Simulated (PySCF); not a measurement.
C₆H₁₈Al₂O₂ ((Me2Al-mu-OMe)2)

The calculation's input:

```
{"job": {"kind": "nmr", "xc": "PBE0", "basis": {"default": "pcSseg-1", "Al": "pcSseg-2"}}, "charge": 0, "multiplicity": 1}
Al    -0.415464    -0.700030    -1.178855
C     -1.626116     0.302622    -2.350446
C      0.183319    -2.517217    -1.602277
O     -0.909610    -0.511236     0.614855
C     -2.080624    -0.920930     1.273291
Al     0.430588     0.657575     1.191791
C     -0.278685     2.468142     1.445413
C      1.644106    -0.179165     2.483710
O      0.993193     0.365873    -0.566682
C      2.123870     0.853009    -1.242006
H     -2.583695    -0.223638    -2.506881
H     -1.194246     0.459756    -3.354007
H     -1.863267     1.297890    -1.938514
H     -0.665079    -3.215462    -1.706746
H      0.848761    -2.924103    -0.822911
H      0.733471    -2.558589    -2.558287
H     -2.900485    -0.200180     1.114579
H     -1.899730    -1.012199     2.356187
H     -2.404783    -1.906733     0.903023
H     -0.868565     2.553710     2.374528
H      0.523741     3.222231     1.519425
H     -0.935747     2.771342     0.612980
H      1.927353    -1.200912     2.180791
H      1.192197    -0.249391     3.488264
H      2.577371     0.397138     2.607262
H      1.942755     1.865731    -1.639512
H      2.990625     0.892102    -0.562510
H      2.384766     0.189643    -2.081934
```

Command:

```sh
OMP_NUM_THREADS=2 python probes_run.py task.json out
```

Geometry: PBE0-D3(BJ)/def2-SVP.

All numbers below come from PBE0/pcSseg-1 Al:pcSseg-2, SCF density, gas phase, non-relativistic in PySCF 2.14.0.

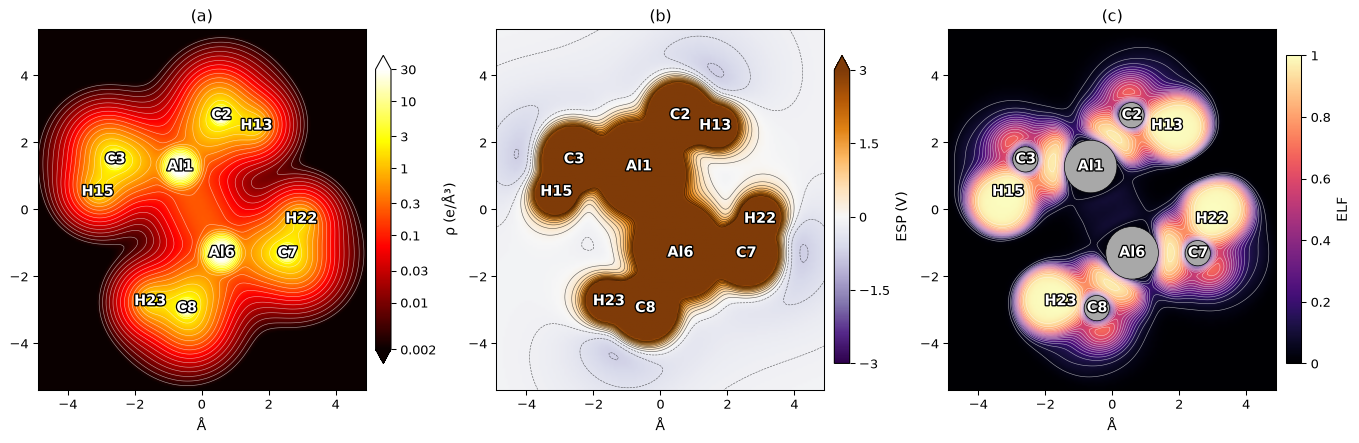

Figure 1. (a) total electron density; (b) electrostatic potential; (c) ELF on the plane of atoms Al1, C2 and H13. Grey discs cover the atomic cores in the ELF map.

**Describe what can be read from this map.**

Atoms in the plane: Al, C and H. C–Al (1.96 Å): ρ at the midpoint is about 0.74 e/Å³; the ELF peaks at about 0.95 between the atoms, as expected for a shared but strongly polarised pair. C–H (1.10 Å): the density is about 1.8 e/Å³ at the midpoint; the ELF climbs to about 1 towards the hydrogen, as it does in any bond to H: an ordinary covalent bond to hydrogen. In this plane, outside the dense part of the molecule, the potential is most negative (−0.7 V) near C2.

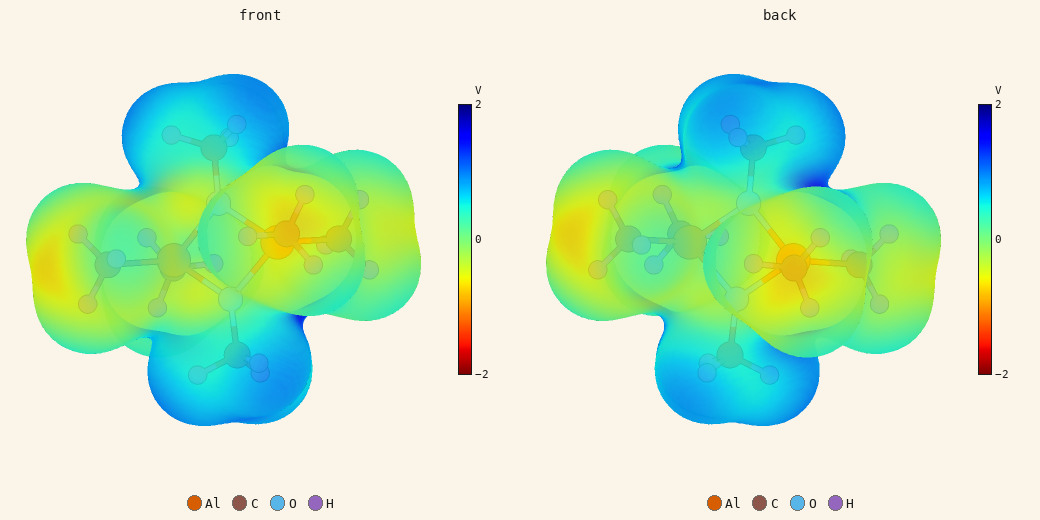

Figure 2. The molecular electrostatic potential painted on the density surface at 0.002 e/bohr³, seen from the front and from behind; the colour scale runs from red (negative) to blue (positive).

**Where is the surface potential most negative and most positive?**

The most negative region (about −0.7 V) lies over C2, C3, C7 and C8, the most positive (about +1.7 V) over Al1 and Al6.

**How polar is the molecule by this calculation?**

Its dipole moment is 0.07 D.

The PBE0/pcSseg-1 Al:pcSseg-2 NMR shielding run behind this (28 atoms in its input) needed 57 s of wall time on 2 threads of Intel Xeon 6975P-C, with a peak memory of 2.3 GiB. The host was shared with other jobs.
